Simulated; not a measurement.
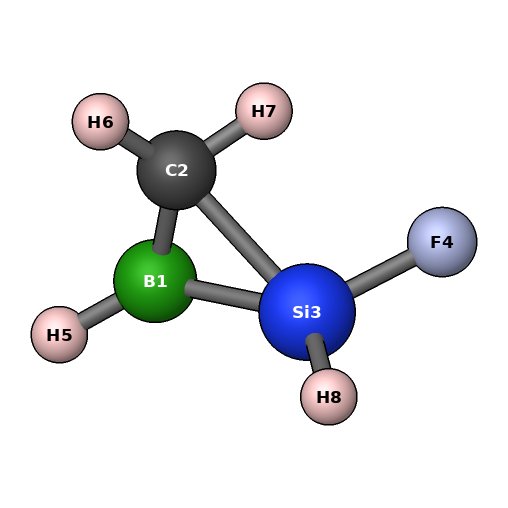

The questions are on Mulliken charges. Computed geometry: PBE0-D4/def2-TZVP optimisation. No frequency run is at hand to confirm it as a minimum. Level of theory: RKS PBE0-D4/def2-TZVP.

Give the Mulliken charges atom by atom.

```json
{"atom": "B1", "value (e)": "−0.07"}
{"atom": "C2", "value (e)": "−0.38"}
{"atom": "Si3", "value (e)": "0.39"}
{"atom": "F4", "value (e)": "−0.30"}
{"atom": "H5", "value (e)": "0.04"}
{"atom": "H6", "value (e)": "0.15"}
{"atom": "H7", "value (e)": "0.18"}
{"atom": "H8", "value (e)": "−0.01"}
```

Mulliken values depend strongly on the basis set and can even reverse the polarity of a bond.

The PBE0-D4/def2-TZVP run behind this (8 atoms in its input) took 61 s of wall time on 2 threads of Intel Xeon Platinum 8259CL. The host was shared, and the program was a development build.
